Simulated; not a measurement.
# Anchor groups on (CH2)4 between Au (111), adatom

How much does the anchor group change the conductance?

How it was computed: unnamed code, plane waves with PAW datasets, PBE, no spin-orbit coupling. The bridge and the tips are relaxed, the rest of the electrodes held; T(E) comes from matching to semi-infinite leads, and G is the program's own average at 300 K. Faces are 3×3 cells of 47 to 74 metal atoms in all. The error column is the largest term of the program's estimate.

What came out:

```tsv
ends	G (G₀)	error term of G (%)	gap of the free, hydrogen-closed molecule (eV)
isocyanide ends	1.3e-4	159	-
amine ends	0.0025	187	-
methyl sulfide ends	0.0037	54	-
thiolate ends	0.023	256	4.63
direct metal-carbon ends	0.24	45	-
```

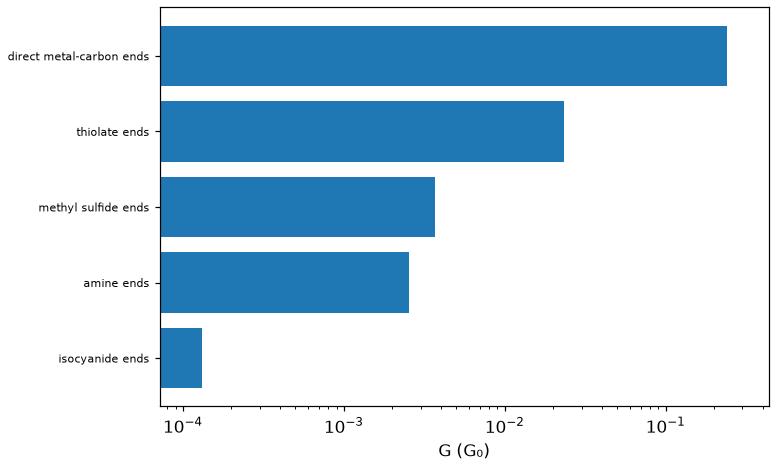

Conductance, on a logarithmic axis.

What this shows: The conductance runs from 1.3e-4 G₀ (isocyanide ends) to 0.24 G₀ (direct metal-carbon ends), 3.3 decades.

**Limits.** One built geometry a row, whose anchor torsions and contact lengths can move G severalfold; rows with an error term over 50 % are rough, and junctions over 400 %, saturated chains with a gauche kink, phenylene ethynylenes twisted by over 30°, acetylide ends, chain electrodes and runs without the program's own G are left out. Semilocal functionals put frontier levels too near the Fermi level, so values are too high as a rule, most of all where a resonance reaches the Fermi level. No row is spin-polarised. Runs on some systems are kept out of this data set and are not in the table, so it may lack members of the series.

Measured cost of this study's runs, whether or not they are used above (PBE, cutoff 420 eV), on shared hosts:

| run | formula | atoms | k-mesh | hardware | wall time |
| --- | --- | --- | --- | --- | --- |
| SCF, transmission and DOS | H4Au37C3N | 90 | 4×4×1 | 1 × NVIDIA GB200 (shared by up to 2 runs) with 16 threads of Arm Neoverse V2 | 3.2 min |
| SCF, transmission and DOS | H6Au37C2N | 92 | 4×4×1 | 1 × NVIDIA GB200 (shared by up to 2 runs) with 16 threads of Arm Neoverse V2 | 3.4 min |
| SCF, transmission and DOS | H7Au37C3S | 96 | 4×4×1 | 1 × NVIDIA GB200 (shared by up to 2 runs) with 16 threads of Arm Neoverse V2 | 3.7 min |
| relaxation of atoms | H5C2S | 16 | 1×1×1 | 16 threads of Arm Neoverse V2 | 7 s |
| SCF, transmission and DOS | H8Au47C4S2 | 61 | 4×4×1 | 16 threads of Arm Neoverse V2 | 40 min |
| SCF, transmission and DOS | H4Au37C2 | 86 | 4×4×1 | 1 × NVIDIA GB200 (shared by up to 2 runs) with 16 threads of Arm Neoverse V2 | 3.5 min |

[Logs are printed without paths, hosts, clocks, repeated set-up lines and the standing remarks that a program may print on its own settings, such as how far it seeks lower states.]
